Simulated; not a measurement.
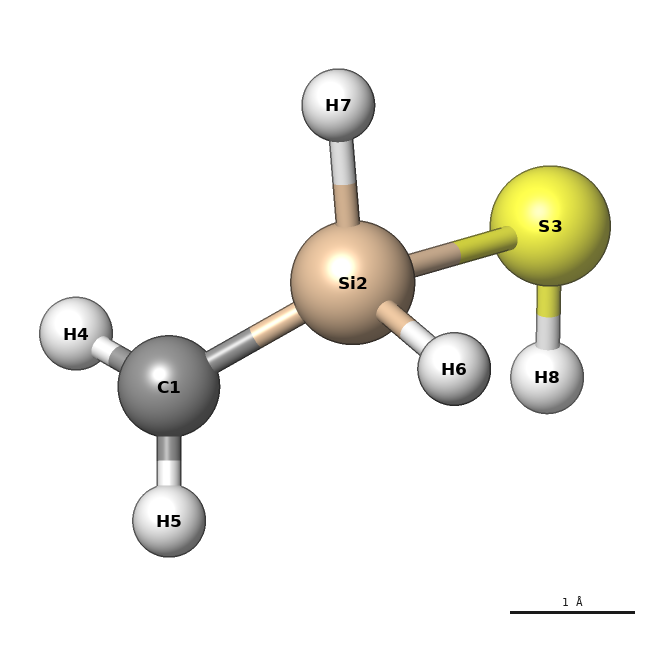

Orthographic view with a scale bar. State: charge −1, singlet. Computed geometry: PBE0-D4/def2-TZVPD optimisation. No frequency run is at hand to confirm it as a minimum.

Give an XYZ file in the frame of the picture: x to the right, y up, z towards the viewer, origin at the mean of the atomic positions.

```xyz
8
CH5SSi
C   -1.33  -0.50   0.14
Si   0.17   0.35   0.49
S    1.77   0.80  -1.09
H   -2.08  -0.07  -0.52
H   -1.32  -1.59   0.16
H    0.99  -0.36   1.53
H    0.05   1.79   0.91
H    1.75  -0.42  -1.63
```

Timing: the PBE0-D4/def2-TZVPD run behind this (8 atoms in its input) took 40 s of wall time on 2 threads of Arm Neoverse V1. The host was shared, so the time is rough. The program was a development build.
